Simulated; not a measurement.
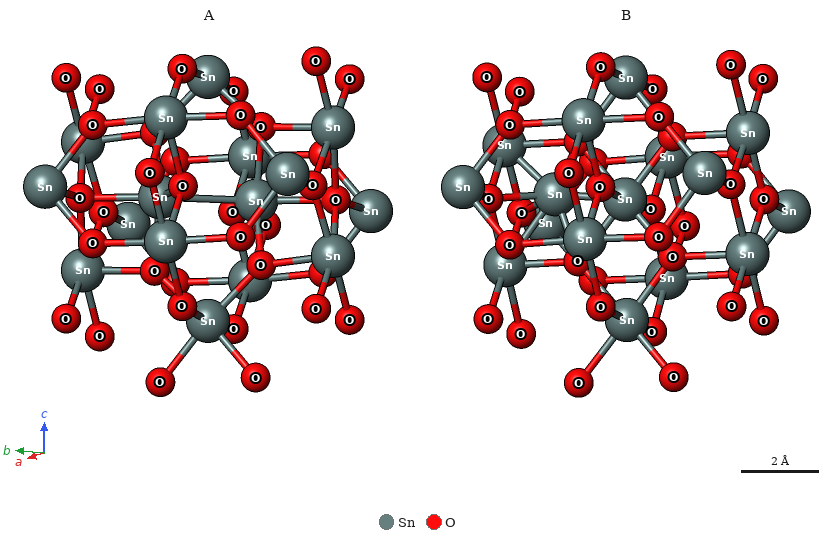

Two geometries of a defect cell of composition Sn₂₅O₄₈ (cell charge +1), drawn at one scale. One is the start of a relaxation, the other its converged end. A ball-and-stick model of the atoms within 5.0 Å of the atom that moves most (axes of the cell of the calculation (origin shifted)), seen from a free direction.

The calculation used DFT, PBEsol, PAW, plane waves. Set-up: plane-wave cutoff 420 eV; k-point mesh 1 × 1 × 1; mesh shifted by (0.25, 0.25, 0.25); collinear spin; atoms relaxed in a fixed cell; force threshold 0.03 eV/Å; at most 80 steps.

Which one is relaxed?

Answer. Structure A is the relaxed one. The atom that moves furthest is a Sn atom (1.31 Å roughly along [−1 −3 0]). Largest moves by element: Sn 1.31 Å, O 0.32 Å. The cell doesn't change. Among the contacts that change: O–Sn 3.668 → 2.101 Å, O–Sn 2.056 → 3.250 Å, O–Sn 2.029 → 3.157 Å, Sn–Sn 1.994 → 3.071 Å. New bonds form: O–Sn (2.84 → 1.97 Å), O–Sn (3.67 → 2.10 Å). Bonds break: O–Sn (1.96 → 3.01 Å), O–Sn (2.03 → 3.16 Å), O–Sn (2.06 → 3.25 Å), O–Sn (2.07 → 3.25 Å). Bond angles that change, for instance: Sn–Sn–O 136.7° → 88.2°, Sn–O–Sn 166.3° → 119.0°, Sn–O–Sn 159.4° → 119.0°. Over 12 accepted moves (13 points after the start) the energy falls by 26.331 eV per cell of the calculation. Largest force component: 31 eV/Å at the start, 0.016 eV/Å at the end. The line search rejected the trial step at point 11 of the run. The program noted that the starting moments weren't kept. The run may lie on a higher electronic state than the lowest, so the end point isn't shown to be the ground-state structure. The run took 40 s on 1 × NVIDIA H100 80GB HBM3 with 4 threads of AMD EPYC 7R13 Processor, peak memory 1.4 GiB.

Limits of the set-up: the cell is charged, on a uniform background, and energies carry no finite-size correction.
